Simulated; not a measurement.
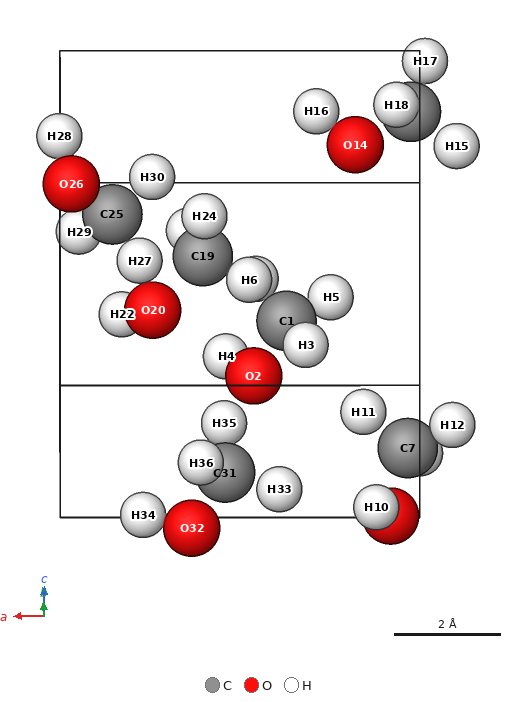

Figure 1. The structure as given in the input (spheres-only view of the cell of the calculation, seen at an oblique angle; atoms are numbered from 1 in the order of the input).

# Run report: CH$_{4}$O, molecular dynamics (part 1 of 2)

The run: molecular dynamics of CH$_{4}$O (disordered cell, 36 atoms in the cell). Method and program: DFT r2SCAN-D3(BJ), scalar-relativistic, plane waves, PAW, no spin polarisation.

It belongs to a series of runs on one base structure; here: dynamics from the start. Figures and captions count atoms from 1; the log counts them from 0 in places.

**Input**
```yaml
crystal:
  lattice:
    - [6.851285, 0.0, 0.0]
    - [0.0, 6.851285, 0.0]
    - [0.0, 0.0, 6.851285]
  atoms:
    - { symbol: C, position: [0.37027055, 0.78918748, 0.27619535] }
    - { symbol: O, position: [0.46143828, 0.63131031, 0.17394583] }
    - { symbol: H, position: [0.31734395, 0.88947002, 0.16475139] }
    - { symbol: H, position: [0.53896736, 0.55309101, 0.26329903] }
    - { symbol: H, position: [0.24784494, 0.7391472, 0.36631477] }
    - { symbol: H, position: [0.47423473, 0.86663654, 0.36851213] }
    - { symbol: C, position: [0.03369612, 0.15676308, 0.14544053] }
    - { symbol: O, position: [0.08132611, 0.15666572, -0.05753181] }
    - { symbol: H, position: [-0.00031861, 0.00794831, 0.1888123] }
    - { symbol: H, position: [0.12113402, 0.29371635, -0.08553625] }
    - { symbol: H, position: [0.15698272, 0.20422573, 0.23495207] }
    - { symbol: H, position: [-0.09033963, 0.25214849, 0.17686843] }
    - { symbol: C, position: [0.02457406, 0.65580821, 0.95338387] }
    - { symbol: O, position: [0.17922237, 0.52449924, 0.90691808] }
    - { symbol: H, position: [-0.10231645, 0.61335461, 0.86778947] }
    - { symbol: H, position: [0.28781137, 0.55192631, 0.99587175] }
    - { symbol: H, position: [-0.01444264, 0.64751156, 1.10840907] }
    - { symbol: H, position: [0.06494093, 0.80585707, 0.91521215] }
    - { symbol: C, position: [0.60307039, 0.4312046, 0.61083195] }
    - { symbol: O, position: [0.74258705, 0.42230524, 0.45286056] }
    - { symbol: H, position: [0.45636618, 0.39149261, 0.55857727] }
    - { symbol: H, position: [0.82871694, 0.31159486, 0.48422257] }
    - { symbol: H, position: [0.64199001, 0.32874032, 0.72788735] }
    - { symbol: H, position: [0.59862425, 0.58178683, 0.67061837] }
    - { symbol: C, position: [0.85420564, 0.92186051, 0.54197858] }
    - { symbol: O, position: [0.96829198, 1.09697325, 0.56408695] }
    - { symbol: H, position: [0.77874639, 0.92983425, 0.40087413] }
    - { symbol: H, position: [1.00146801, 1.10670862, 0.70305943] }
    - { symbol: H, position: [0.94770182, 0.79178266, 0.54216869] }
    - { symbol: H, position: [0.74376874, 0.91121136, 0.65814626] }
    - { symbol: C, position: [0.54139285, 0.19821062, 0.05610232] }
    - { symbol: O, position: [0.63433493, 0.04711539, -0.05055653] }
    - { symbol: H, position: [0.39059928, 0.20185057, 0.00481501] }
    - { symbol: H, position: [0.76954477, 0.04106759, -0.00843349] }
    - { symbol: H, position: [0.54432741, 0.17138856, 0.21410421] }
    - { symbol: H, position: [0.60882677, 0.3408129, 0.0298235] }
basis:
  ecutwfc: 500.0
kpoints:
  mp_grid: { grid: [1, 1, 1] }
hamiltonian:
  xc: r2scan
  dispersion: d3bj
scf:
  occupations: { method: fermi_dirac, width: 0.02 }
  lower_state_search: "off"
md:
  timestep: 0.5
  n_steps: 20
  ensemble: nvt_langevin
  temperature: 1000.0
  initial_velocities: maxwell_boltzmann
  seed: 951805
  friction: 0.02
```

Launched with:
```bash
dft run input.yaml --threads 1 --pin off --max-ram 3072MiB --backend cpu --events-out ev --progress --plain --runs-dir out
```

**The program's output**
```
Warning: md: disabling space-group detection — thermal motion breaks the input geometry's symmetry, so no spatial operation reduces the k-mesh or symmetrises the density; time reversal is kept, so that k and −k are solved as one point where they differ and the mesh holds both, and exact exchange and, on two spinor components, a DFT+U term hold to it where the run has them: on two components no moment then forms, and a state that bears one, which a typed moment (crystal.atoms[].spin; refused beside efield: under a hybrid functional) reaches, can lie lower, under hf by electronvolts; crystal.symmetry.detect: false (a key that needs symmetry detection or time reversal refuses this as the deck is read) with time_reversal: false beside it drops time reversal too
Warning: the engine holds no damping parameters fitted to this dispersion correction and functional, so the run takes those fitted to r2scan beside the three-body term, which d3bj leaves out (hamiltonian.dispersion, under Limitations)
Engine: dft, x86_64-unknown-linux-gnu
Pseudopotentials: kind: paw
Pseudopotential: C, paw, valence charge 4, recommended cutoff 500 eV (meta_gga), C.paw
Pseudopotential: O, paw, valence charge 6, recommended cutoff 500 eV (meta_gga), O.paw
Pseudopotential: H, paw, valence charge 1, recommended cutoff 500 eV (meta_gga), H.paw
Functional definition: r2SCAN
  parameter k0 = 0.174
  parameter k1 = 0.065
  parameter a1 = 4.9479
  exchange = r2scan_x(k0 = k0, k1 = k1, a1 = a1)
  correlation = r2scan_c
Crystal: 36 atoms, lattice volume = 321.600 Å³
Basis set: ecut = 500 eV, 8217 PW (Γ), exchange–correlation on 200×200×200 points (64 copies of the dense FFT grid, shifted against one another)
Bands: 78, of which v1, the nominal top of the filled ones, is band 42 counted from 1 (41 counted from 0)
Symmetry: 1 space group operations
k-points: 1
Non-local potential: C, projectors of the file, l = 0: 2, l = 1: 2, l = 2: 1
Non-local potential: O, projectors of the file, l = 0: 2, l = 1: 2, l = 2: 1
Non-local potential: H, projectors of the file, l = 0: 2, l = 1: 1
PAW form: soft (Blöchl's): semilocal exchange-correlation on the pseudo side does not see the compensation charge
PAW frozen core: C, regenerated for the run's functional (the file was generated under x = pbe(κ = 0.804, μ = 0.2195149727645171), c = pbe(β = 0.06672455060314922))
PAW frozen core: O, regenerated for the run's functional (the file was generated under x = pbe(κ = 0.804, μ = 0.2195149727645171), c = pbe(β = 0.06672455060314922))
PAW one-centre angular grid: C, 302 points (default); XC on 239 of its mesh's 2573 points in the sphere
PAW one-centre angular grid: O, 302 points (default); XC on 160 Gauss nodes
PAW one-centre angular grid: H, 302 points (default); XC on 160 Gauss nodes
Initial density: superposition of atomic densities (neutral atoms: chi_scale 0, normalization atom), corrected by the library's trained network
Initial wavefunctions: pseudopotential atomic-orbital guess
Functional: x = r2scan, c = r2scan; τ floored in thin density (d = 2e-4 eV/Å³)
SCF iter   1: F=-5305.823559 eV  HF=-5306.551625 eV  |F-HF|=7.28e-1  |Δ(HF+E_count)|=         —  Δρ=6.90e-3  dr2=1.52e-1  dr2_τ=2.01e0  ethr=1.77e-3  ⟨swp⟩=6.0  Hψ=365  notcnv=0  defer=5
preconditioner: auto → Resta (q_TF=auto, 2.181 Å⁻¹)  ε∞=2.1  [insulator: Δε(μ)=6.034 eV  Ē_g=17.931 eV  σ=0.020 eV  W_gap=1.00  n_scr=56 (ndim 8)  ℏωp=19.0 eV  f_vac=0.199  D(μ)=0.00/eV (n_scr^D=0)  ε∞_Penn≈2.1]
SCF iter   2: F=-5305.900927 eV  HF=-5305.909296 eV  |F-HF|=8.37e-3  |Δ(HF+E_count)|=   6.42e-1  Δρ=3.42e-3  dr2=2.20e-2  dr2_τ=3.70e-3  ethr=1.80e-4  ⟨swp⟩=3.0  Hψ=144  notcnv=0  defer=32
SCF iter   3: F=-5305.903866 eV  HF=-5305.903968 eV  |F-HF|=1.02e-4  |Δ(HF+E_count)|=   5.33e-3  Δρ=1.11e-3  dr2=3.74e-3  dr2_τ=3.65e-4  ethr=2.62e-5  ⟨swp⟩=3.0  Hψ=80  notcnv=0  defer=2
automatic band count: iteration 3 solves 48 bands in place of 78: the levels show a gap, and the empty bands left out lie too high to hold charge; the band table lists the bands solved (type scf.n_extra_bands for more)
SCF iter   4: F=-5305.904827 eV  HF=-5305.904620 eV  |F-HF|=2.08e-4  |Δ(HF+E_count)|=   6.51e-4  Δρ=3.64e-4  dr2=3.74e-4  dr2_τ=6.80e-5  ethr=4.45e-6  ⟨swp⟩=2.0  Hψ=90  notcnv=0  defer=2
SCF iter   5: F=-5305.904915 eV  HF=-5305.904851 eV  |F-HF|=6.32e-5  |Δ(HF+E_count)|=   2.32e-4  Δρ=1.19e-4  dr2=4.99e-5  dr2_τ=3.23e-6  ethr=4.45e-7  ⟨swp⟩=2.0  Hψ=89  notcnv=0  defer=2
SCF iter   6: F=-5305.904944 eV  HF=-5305.904950 eV  |F-HF|=6.10e-6  |Δ(HF+E_count)|=   9.86e-5  Δρ=8.64e-5  dr2=1.86e-5  dr2_τ=2.68e-6  ethr=5.94e-8  ⟨swp⟩=2.0  Hψ=92  notcnv=0  defer=2
SCF iter   7: F=-5305.904945 eV  HF=-5305.904944 eV  |F-HF|=1.46e-6  |Δ(HF+E_count)|=   5.99e-6  Δρ=1.45e-5  dr2=5.91e-7  dr2_τ=4.03e-8  ethr=2.21e-8  ⟨swp⟩=2.0  Hψ=90  notcnv=0  defer=2
SCF iter   8: F=-5305.904946 eV  HF=-5305.904946 eV  |F-HF|=2.61e-8  |Δ(HF+E_count)|=   1.58e-6  Δρ=6.07e-6  dr2=1.10e-7  dr2_τ=1.43e-8  ethr=7.03e-10  ⟨swp⟩=2.0  Hψ=82  notcnv=0  defer=2
SCF iter   9: F=-5305.904946 eV  HF=-5305.904946 eV  |F-HF|=5.88e-9  |Δ(HF+E_count)|=   6.22e-8  Δρ=2.17e-6  dr2=1.30e-8  dr2_τ=1.64e-9  ethr=4.29e-11  ⟨swp⟩=5.0  Hψ=205  notcnv=0
SCF 1 converged in 9 iterations: F = -5305.904946 eV  dr2 = 1.30e-8
  greatest PAW one-centre occupation: 0.871 electrons in one spin orbital (limit 2), on the O atom at site 31 (counted from 0), in its partial waves of l = 0
md step     0: t =     0.00 fs  T =   972.2 K  F+E_penalty+E_count = -5305.90494567 eV  E_kin = 4.524100 eV  (9 SCF iters)
Initial density: handed on by an earlier stage of this run
Initial wavefunctions: those handed on with the density
iter 1 solved again at ethr=7.29e-5 eV; its pass at ethr=3.10e-3 eV (dr2=6.12e-2 eV) is discarded
SCF iter   1: F=-5305.750869 eV  HF=-5305.779371 eV  |F-HF|=2.85e-2  |Δ(HF+E_count)|=         —  Δρ=6.06e-3  dr2=6.90e-2  dr2_τ=2.37e-2  ethr=7.29e-5  ⟨swp⟩=3.0  Hψ=269  notcnv=0
automatic band count: iteration 1 solves 48 bands in place of 78: the levels show a gap, and the empty bands left out lie too high to hold charge; the band table lists the bands solved (type scf.n_extra_bands for more)
preconditioner: auto → Resta (q_TF=auto, 2.181 Å⁻¹)  ε∞=2.7  [insulator: Δε(μ)=6.007 eV  Ē_g=14.567 eV  σ=0.020 eV  W_gap=1.00  n_scr=56 (ndim 8)  ℏωp=19.0 eV  f_vac=0.207  D(μ)=0.00/eV (n_scr^D=0)  ε∞_Penn≈2.7]
SCF iter   2: F=-5305.769787 eV  HF=-5305.770499 eV  |F-HF|=7.12e-4  |Δ(HF+E_count)|=   8.87e-3  Δρ=2.69e-3  dr2=9.62e-3  dr2_τ=1.31e-3  ethr=7.29e-5  ⟨swp⟩=3.0  Hψ=99  notcnv=0
SCF iter   3: F=-5305.770928 eV  HF=-5305.771005 eV  |F-HF|=7.73e-5  |Δ(HF+E_count)|=   5.06e-4  Δρ=7.83e-4  dr2=9.07e-4  dr2_τ=1.88e-4  ethr=1.14e-5  ⟨swp⟩=2.0  Hψ=84  notcnv=0
SCF iter   4: F=-5305.771111 eV  HF=-5305.771129 eV  |F-HF|=1.72e-5  |Δ(HF+E_count)|=   1.23e-4  Δρ=1.92e-4  dr2=8.66e-5  dr2_τ=1.64e-5  ethr=1.08e-6  ⟨swp⟩=2.0  Hψ=92  notcnv=0
SCF iter   5: F=-5305.771135 eV  HF=-5305.771130 eV  |F-HF|=5.09e-6  |Δ(HF+E_count)|=   1.28e-6  Δρ=4.42e-5  dr2=8.27e-6  dr2_τ=3.75e-7  ethr=1.03e-7  ⟨swp⟩=2.0  Hψ=93  notcnv=0
SCF iter   6: F=-5305.771143 eV  HF=-5305.771142 eV  |F-HF|=3.55e-7  |Δ(HF+E_count)|=   1.25e-5  Δρ=1.19e-5  dr2=5.30e-7  dr2_τ=4.12e-8  ethr=9.85e-9  ⟨swp⟩=2.0  Hψ=82  notcnv=0
SCF iter   7: F=-5305.771143 eV  HF=-5305.771143 eV  |F-HF|=1.03e-7  |Δ(HF+E_count)|=   4.98e-7  Δρ=9.17e-6  dr2=2.05e-7  dr2_τ=2.78e-8  ethr=6.31e-10  ⟨swp⟩=2.0  Hψ=90  notcnv=0
SCF iter   8: F=-5305.771143 eV  HF=-5305.771143 eV  |F-HF|=6.88e-9  |Δ(HF+E_count)|=   9.77e-9  Δρ=1.67e-6  dr2=8.16e-9  dr2_τ=9.18e-10  ethr=4.29e-11  ⟨swp⟩=4.0  Hψ=237  notcnv=0
SCF 2 converged in 8 iterations: F = -5305.771143 eV  dr2 = 8.16e-9
  greatest PAW one-centre occupation: 0.872 electrons in one spin orbital (limit 2), on the O atom at site 25 (counted from 0), in its partial waves of l = 0
[...]
md step     1: t =     0.50 fs  T =   927.8 K  F+E_penalty+E_count = -5305.77114284 eV  E_kin = 4.317494 eV  (8 SCF iters)
[... from here on the SCF iterations and repeated set-up lines of each step are left out, up to the last step ...]
md step     2: t =     1.00 fs  T =   832.5 K  F+E_penalty+E_count = -5305.41322497 eV  E_kin = 3.873849 eV  (8 SCF iters)
md step     3: t =     1.50 fs  T =   708.3 K  F+E_penalty+E_count = -5304.95135188 eV  E_kin = 3.295884 eV  (8 SCF iters)
md step     4: t =     2.00 fs  T =   636.0 K  F+E_penalty+E_count = -5304.52746172 eV  E_kin = 2.959562 eV  (8 SCF iters)
md step     5: t =     2.50 fs  T =   612.1 K  F+E_penalty+E_count = -5304.24589651 eV  E_kin = 2.848231 eV  (6 SCF iters)
md step     6: t =     3.00 fs  T =   555.4 K  F+E_penalty+E_count = -5304.11754349 eV  E_kin = 2.584519 eV  (6 SCF iters)
md step     7: t =     3.50 fs  T =   590.8 K  F+E_penalty+E_count = -5304.11558926 eV  E_kin = 2.749017 eV  (6 SCF iters)
md step     8: t =     4.00 fs  T =   619.7 K  F+E_penalty+E_count = -5304.18290548 eV  E_kin = 2.883463 eV  (6 SCF iters)
md step     9: t =     4.50 fs  T =   631.4 K  F+E_penalty+E_count = -5304.23676931 eV  E_kin = 2.938148 eV  (6 SCF iters)
md step    10: t =     5.00 fs  T =   648.9 K  F+E_penalty+E_count = -5304.21763327 eV  E_kin = 3.019341 eV  (8 SCF iters)
md step    11: t =     5.50 fs  T =   627.3 K  F+E_penalty+E_count = -5304.10360728 eV  E_kin = 2.919011 eV  (6 SCF iters)
md step    12: t =     6.00 fs  T =   605.6 K  F+E_penalty+E_count = -5303.90729428 eV  E_kin = 2.818047 eV  (6 SCF iters)
md step    13: t =     6.50 fs  T =   552.3 K  F+E_penalty+E_count = -5303.65593933 eV  E_kin = 2.570189 eV  (6 SCF iters)
md step    14: t =     7.00 fs  T =   516.6 K  F+E_penalty+E_count = -5303.39468493 eV  E_kin = 2.404047 eV  (6 SCF iters)
md step    15: t =     7.50 fs  T =   487.3 K  F+E_penalty+E_count = -5303.19377586 eV  E_kin = 2.267462 eV  (6 SCF iters)
md step    16: t =     8.00 fs  T =   479.6 K  F+E_penalty+E_count = -5303.13091414 eV  E_kin = 2.231707 eV  (6 SCF iters)
md step    17: t =     8.50 fs  T =   505.1 K  F+E_penalty+E_count = -5303.25720476 eV  E_kin = 2.350459 eV  (6 SCF iters)
md step    18: t =     9.00 fs  T =   587.4 K  F+E_penalty+E_count = -5303.56482686 eV  E_kin = 2.733256 eV  (6 SCF iters)
md step    19: t =     9.50 fs  T =   655.9 K  F+E_penalty+E_count = -5303.94913406 eV  E_kin = 3.051959 eV  (6 SCF iters)
automatic band count: iteration 1 solves 48 bands in place of 78: the levels show a gap, and the empty bands left out lie too high to hold charge; the band table lists the bands solved (type scf.n_extra_bands for more)
preconditioner: auto → Resta (q_TF=auto, 2.181 Å⁻¹)  ε∞=2.8  [insulator: Δε(μ)=5.715 eV  Ē_g=13.935 eV  σ=0.020 eV  W_gap=1.00  n_scr=56 (ndim 8)  ℏωp=18.8 eV  f_vac=0.205  D(μ)=0.00/eV (n_scr^D=0)  ε∞_Penn≈2.8]
md step    20: t =    10.00 fs  T =   733.8 K  F+E_penalty+E_count = -5304.28065792 eV  E_kin = 3.414610 eV  (8 SCF iters)
```

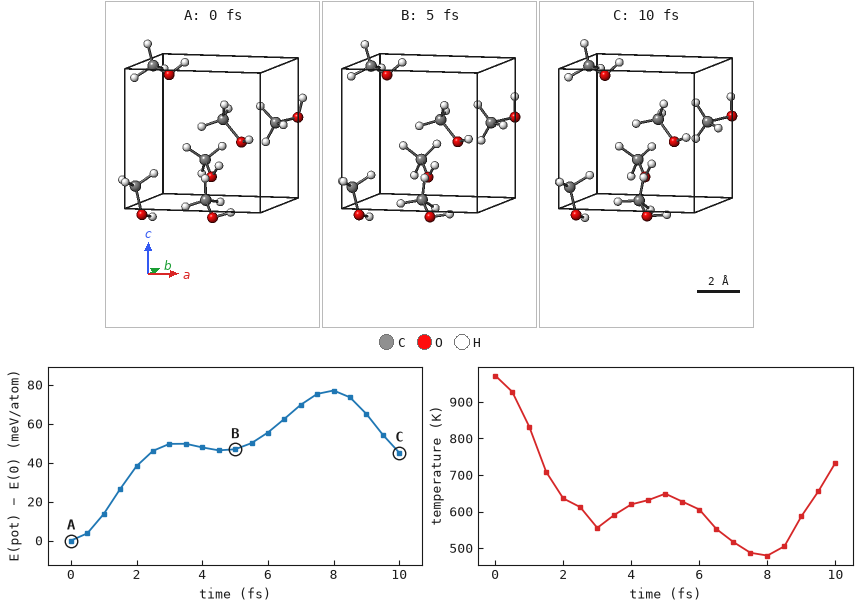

Figure 2. Frames of the molecular dynamics (ball-and-stick, simulation cell, seen slightly off an axis) above the curves, on which the letters mark them. The trajectory kept here has 21 frames over 10 fs. The temperature starts at 972 K, ranges from 480 to 972 K and averages 582 K over the second half. The potential energy ends 45.1 meV/atom above its first value. With the common drift removed, the root-mean-square displacement is 0.21 Å, and H36 has moved furthest (0.44 Å).

```
preconditioner: auto → Resta (q_TF=auto, 2.181 Å⁻¹)  ε∞=2.1  [insulator: Δε(μ)=5.718 eV  Ē_g=17.525 eV  σ=0.020 eV  W_gap=1.00  n_scr=56 (ndim 8)  ℏωp=18.8 eV  f_vac=0.205  D(μ)=0.00/eV (n_scr^D=0)  ε∞_Penn≈2.1]
Free energy (F): -5304.280658 eV
Harris-Foulkes:  -5304.280658 eV  (|F-HF|=8.61e-9)
Internal energy: -5304.280658 eV  (E = F + TS)
E sigma→0 (E₀):  -5304.280658 eV
[...]
Fermi energy:    1.077276 eV
--- Per-component energies (eV) ---
  E_band       = -753.456571
  E_kinetic    = 1937.146376
  E_local      = -5801.169732  (includes V_loc(G=0)·N_el)
  E_nonlocal   = 486.734749
  E_hartree    = 2077.951821
  E_xc         = -936.798518
  E_vxc        = -1333.015702  (∫ρ·V_xc dr)
  E_paw        = -1580.967158  (= ΣΔE_a)
  E_vpaw       = -282.908498  (= ΣTr[D̂ρ^β])
  E_aug_tail   = -0.005276  (compensation charges beyond the density's cutoff)
  E_vtau       = 83.857976  (kinetic-family band-sum trace: ∫τ·v_τ [+ j·A + Jᵃ·Aᵃ] dr)
  E_ewald      = -1486.079825
  E_disp       = -0.752807  (pairwise vdW)
  E_core_change = -0.340288  (= ΣΔE_core)
  E_smearing   = -0.000000  (= −TS)
  E_closure    = 0.000000  (closes the sum)
  Σ components = -5304.280658   (vs F -5304.280658, Δ=0.00e0)
--- Forces (eV/Å), atoms counted from 1 ---
  atom   1  C     -2.43343542    -3.74331677    -1.46419889
  atom   2  O     -0.08818639     1.72215549     2.44167895
  atom   3  H      0.07873044     0.46498217     0.33344176
  atom   4  H     -0.22443703     0.38434159    -0.84491195
  atom   5  H      1.12750458     0.42408118    -1.01468451
  atom   6  H      1.81525025     0.85886007     0.58954539
  atom   7  C      0.46637299     2.25307876     1.56331307
  atom   8  O     -0.28565038    -0.55740570    -1.04510433
  atom   9  H     -0.53339171     0.12269710     0.23643917
  atom  10  H      0.58012383     0.66395285    -0.40007116
  atom  11  H     -0.90619439    -0.48538323    -0.11570283
  atom  12  H      0.55280712    -1.61276832     0.27376660
  atom  13  C     -0.72842952     1.19212701    -0.04508625
  atom  14  O     -0.99699997    -0.45050812    -0.40094404
  atom  15  H      1.51852682     0.23521043     0.67574306
  atom  16  H      0.22630603     0.20984919     0.33351227
  atom  17  H      0.01355099    -0.36655708    -0.51733038
  atom  18  H     -0.36194909    -1.17230056    -0.15540241
  atom  19  C     -0.53513192     0.47751195     0.36747981
  atom  20  O      0.78818763     0.30031900    -1.65980335
  atom  21  H      0.10247606     0.01805351     0.00382203
  atom  22  H     -0.35736088    -0.24992800    -0.16750522
  atom  23  H     -0.25509659     0.17033095     0.94358962
  atom  24  H      0.08822811    -0.71798571     0.29445826
  atom  25  C      0.54573760     1.62420795     0.62964385
  atom  26  O     -1.29035579    -0.26237902    -0.87105360
  atom  27  H     -0.05105219     0.09031669     0.10694505
  atom  28  H      0.58729203     0.18901124     0.89031089
  atom  29  H      0.19268169    -1.60483735    -0.21183237
  atom  30  H      0.25376842     0.00995996    -0.85060314
  atom  31  C      1.23859742    -0.42156384     1.40706011
  atom  32  O     -0.19904155     0.44165586     0.85353633
  atom  33  H     -1.07559545    -0.48504949    -0.76191799
  atom  34  H      0.06673000    -0.50872659    -0.15105488
  atom  35  H      0.35758383    -0.42122440    -1.44223898
  atom  36  H     -0.27826543     1.20723460     0.17517423
  max |Σ_I F_I| component: 1.18e-4 eV/Å
--- MD trajectory: 20 steps, t = 0.0 → 10.0 fs ---
  final state: T = 733.8 K   F+E_penalty+E_count = -5304.28065792 eV   E_kin = 3.414610 eV
```

The r2SCAN-D3(BJ) dynamics run behind this (36 atoms in its input) needed 8.4 min of wall time on one thread of Intel Xeon Platinum 8488C (Sapphire Rapids), with a peak memory of 0.95 GiB. The host was shared, so the time is rough. The program was a development build.
